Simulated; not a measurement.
# AlH (singlet): inputs that go wrong at distance Al1–H2 = 3.737 Å

3 inputs are run for AlH (singlet) as typed; the log has to tell whether the result can be used and what must change.

Computed with an electronic-structure code, Gaussian basis. Level: the settings change from run to run.

17 further runs of the same task are left out: 10 that didn't finish, 7 set aside as unsound or not needed.

## Step 1: The geometry

The geometry derives from a PBE0/def2-TZVP stationary point (not a proven minimum). One bond is set to the value named and the two fragments are kept rigid.

2 atoms, charge 0, spin multiplicity 1.

Atoms are counted from 1 here; the program's logs count them from 0.

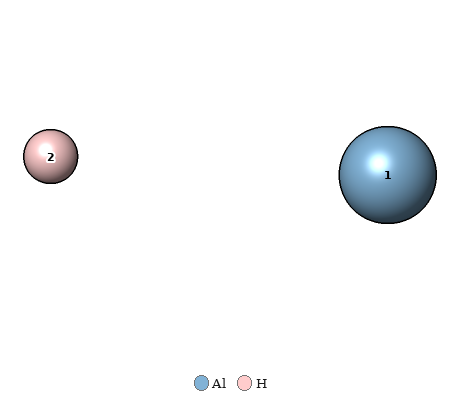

The geometry (aluminium light blue, hydrogen pink); atoms are numbered from 1 in the order of the file.

## Step 2: Attempt 1

Contents of in.yaml:

```yaml
crystal:
  periodic: [false, false, false]
  atoms:
    - {symbol: Al, position_ang: [0.000000, 0.000000, 0.000000]}
    - {symbol: H, position_ang: [0.000000, 0.000000, 3.737000]}
basis:
  gaussian: {orbitals: "6-31G*"}
magnetization: {spin_polarized: false, initial_magnetization: 1}
correlation: {method: fic_mrcisd_q_relaxed, electrons: outside_noble_gas, active_space: {window: {electrons: 2, orbitals: 4}}}
```

Launch:

```
dft run in.yaml --threads 1 --pin off --events-out ev --progress --plain --max-ram 2393MiB
```

Standard output:

```text
Error: a molecule whose nuclei and cores have a total charge of 14 cannot have a net charge of 0 together with 1 unpaired electrons
```

Run time: 0.03 s. Hardware: 1 thread of Arm Neoverse V2, shared host.

Diagnosis: The run was refused. The number of unpaired electrons doesn't fit the electron count. Cure: make charge and initial_magnetization agree.

## Step 3: Attempt 2

Contents of in.yaml:

```yaml
crystal:
  periodic: [false, false, false]
  atoms:
    - {symbol: Al, position_ang: [0.000000, 0.000000, 0.000000]}
    - {symbol: H, position_ang: [0.000000, 0.000000, 3.737000]}
basis:
  gaussian: {orbitals: cc-pVDZ}
correlation: {active_space: {window: {electrons: 2, orbitals: 2}}}
magnetization: {spin_polarized: true, initial_magnetization: 0}
```

Same command.

Standard output:

```text
Error: invalid value for `correlation.active_space`: it starts from restricted Hartree–Fock orbitals; set hamiltonian.xc: hf without magnetization.spin_polarized
```

Run time: 0.03 s. Hardware: 1 thread of Arm Neoverse V2, shared host.

Diagnosis: The run was refused. An active space is asked on unrestricted orbitals. Cure: drop spin_polarized: true.

## Step 4: Attempt 3

Contents of in.yaml:

```yaml
crystal:
  periodic: [false, false, false]
  atoms:
    - {symbol: Al, position_ang: [0.000000, 0.000000, 0.000000]}
    - {symbol: H, position_ang: [0.000000, 0.000000, 3.737000]}
basis:
  gaussian: {orbitals: cc-pVQZ}
magnetization: {spin_polarized: false}
correlation: {method: CCSDT(Q), electrons: outside_noble_gas}
```

Launched as before.

Standard output:

```text
Error: YAML parse error: error: line 9 column 23: unknown variant `CCSDT(Q)`, expected one of mp2, rpa, ccsd, ccsd_t, bccd, bccd_t, ccsdt, ccsdt_q, ccsdt_q_b, ccsdtq, fci, sc_nevpt2, fic_nevpt4_sd, fic_mrcisd_q, fic_mrcisd_q_relaxed
 --> <input>:9:23
  |
7 |   gaussian: {orbitals: cc-pVQZ}
8 | magnetization: {spin_polarized: false}
9 | correlation: {method: CCSDT(Q), electrons: outside_noble_gas}
  |                       ^ unknown variant `CCSDT(Q)`, expected one of mp2, rpa, ccsd, ccsd_t, bccd, bccd_t, ccsdt, ccsdt_q, ccsdt_q_b, ccsdtq, fci, sc_nevpt2, fic_nevpt4_sd, fic_mrcisd_q, fic_mrcisd_q_relaxed
```

Run time: 0.03 s. Hardware: 1 thread of Arm Neoverse V2, shared host.

Diagnosis: The run was refused. The method's name isn't one that the program knows. Cure: name one from the list in the message.

## Step 5: Summary

| attempt | level | ended | cause | time |
| --- | --- | --- | --- | --- |
| 1 | MRCISD+Q(relaxed)(2,4)/6-31G* | refused | the number of unpaired electrons doesn't fit the electron count | 0.03 s |
| 2 | CASSCF(2,2)/cc-pVDZ | refused | an active space is asked on unrestricted orbitals | 0.03 s |
| 3 | 'CCSDT(Q)'/cc-pVQZ | refused | the method's name isn't one that the program knows | 0.03 s |

3 refused.
